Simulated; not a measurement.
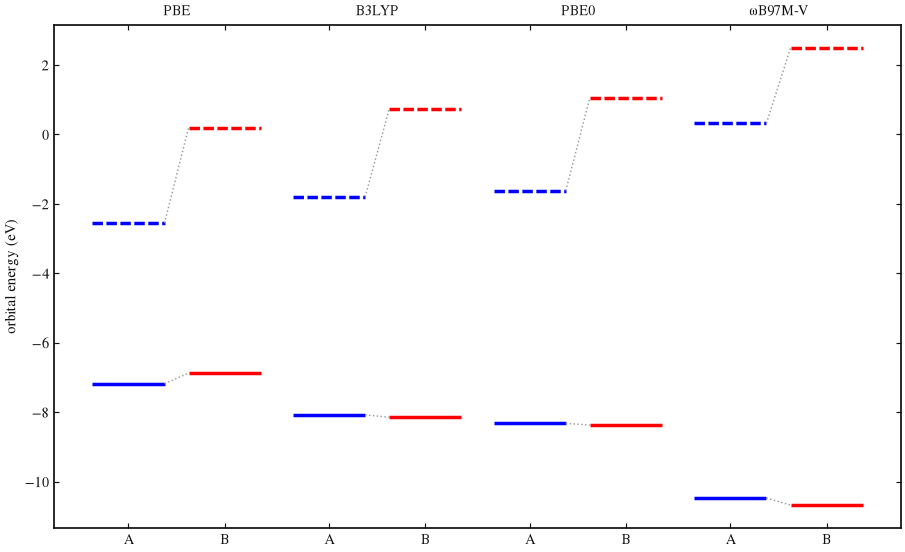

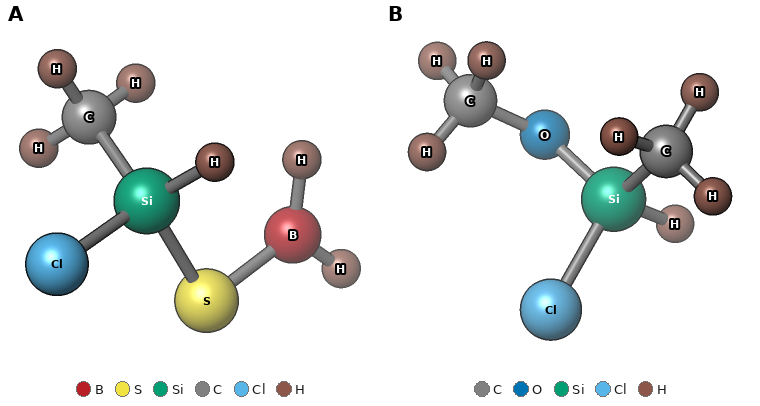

One change: A, CH₆BClSSi (SMILES BS[Si@@H](C)Cl), becomes B, C₂H₇ClOSi (SMILES CO[Si@@H](C)Cl). BH₂S (bound through S) on Si is replaced by CH₃O (bound through O). HOMO (solid) and LUMO (dashed) computed in def2-TZVPP at PBE0-D4/def2-TZVP geometries, both minima by their frequencies, gas phase. Empty levels above zero depend strongly on the basis.

### What does the change do to HOMO and LUMO?

PBE: the HOMO rises by 0.30 eV, the LUMO rises by 2.75 eV, and the separation goes from 4.62 to 7.07 eV. B3LYP: the HOMO falls by 0.07 eV, the LUMO rises by 2.54 eV, and the separation goes from 6.28 to 8.88 eV. PBE0: the HOMO falls by 0.05 eV, the LUMO rises by 2.68 eV, and the separation goes from 6.70 to 9.43 eV. ωB97M-V: the HOMO falls by 0.21 eV, the LUMO rises by 2.16 eV, and the separation goes from 10.79 to 13.16 eV.

### Do the functionals agree on the effect?

Not on every direction; the HOMO shift lies between −0.21 and 0.30 eV and the LUMO shift between 2.16 and 2.75 eV, while the separations themselves differ by up to 6.2 eV between functionals.

Caveats: one conformer of each flexible molecule.
